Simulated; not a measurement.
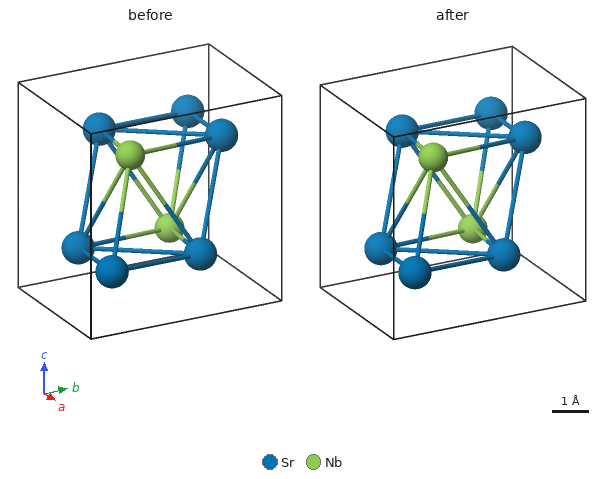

The structure of solid Sr₃Nb (built on the Ni3Sn (D0_19)_194 type) before (left) and after (right) a relaxation, at one scale.

Style: ball-and-stick. Shown: the cell of the calculation, slightly off an axis.

Theory: DFT PBE, scalar-relativistic, plane waves, PAW; settings changed.

The input:
```yaml
crystal:
  lattice:
    - [7.7073959398, 0.0, 0.0]
    - [-3.8536979699, 6.6748006809, 0.0]
    - [0.0, 0.0, 5.9240609507]
  atoms:
    - { symbol: Sr, position: [0.8211187493, 0.6422374987, 0.25] }
    - { symbol: Sr, position: [0.1788812507, 0.8211187493, 0.75] }
    - { symbol: Sr, position: [0.3577625013, 0.1788812507, 0.25] }
    - { symbol: Sr, position: [0.1788812507, 0.3577625013, 0.75] }
    - { symbol: Sr, position: [0.8211187493, 0.1788812507, 0.25] }
    - { symbol: Sr, position: [0.6422374987, 0.8211187493, 0.75] }
    - { symbol: Nb, position: [0.3333333333, 0.6666666667, 0.25] }
    - { symbol: Nb, position: [0.6666666667, 0.3333333333, 0.75] }
basis:
  ecutwfc: 420
kpoints:
  mp_grid: { grid: [6, 6, 6] }
hamiltonian:
  xc: pbe
scf:
  occupations: { method: fermi_dirac, width: 0.01 }
  n_extra_bands: 32
output:
  forces: true
  eigenvalues: true
  stress: true
relax:
  adjacent_minimum: "off"
  f_tol: 0.01
  max_steps: 80
  cell: { stress_tol: 0.05 }
```

Run as
```bash
dft run input.yaml --threads 1 --pin off --max-ram 2560MiB --backend cpu --events-out ev --progress --plain --runs-dir out
```

### Summarise the run.

Over 3 accepted moves (4 points after the start) the energy falls by 1.0 meV per atom. Largest force component: 0.0018 eV/Å at the start, 0.0055 eV/Å at the end. Pressure: 0.01 GPa at the start and −0.01 GPa at the end. At 1 point the geometry stayed and the basis and grid were re-selected for the new cell (energy shift of less than 0.05 meV per atom at most each time). The largest moves relative to the cell, 0.007 Å, are those of Sr1, Sr2, Sr3, Sr4, Sr5 and Sr6. Sr4 goes along [1 2 0]. Nb stays in place. Cell: a = b 7.707 → 7.771 Å (+0.8 %), c 5.924 → 5.844 Å (−1.4 %). Volume +0.3 %. Among the contacts that change: Sr1–Nb7 3.857 → 3.889 Å, Sr1–Nb8 3.609 → 3.582 Å, Sr1–Sr3 3.571 → 3.588 Å, Sr1–Sr2 3.805 → 3.791 Å. The space group stays P6_3/mmc (No. 194).

The run behind this (8 atoms in its input) needed 2.7 min (wall time) on one thread of Arm Neoverse V2, with a peak memory of 0.79 GiB. The host was shared with other jobs. The program was a development build.
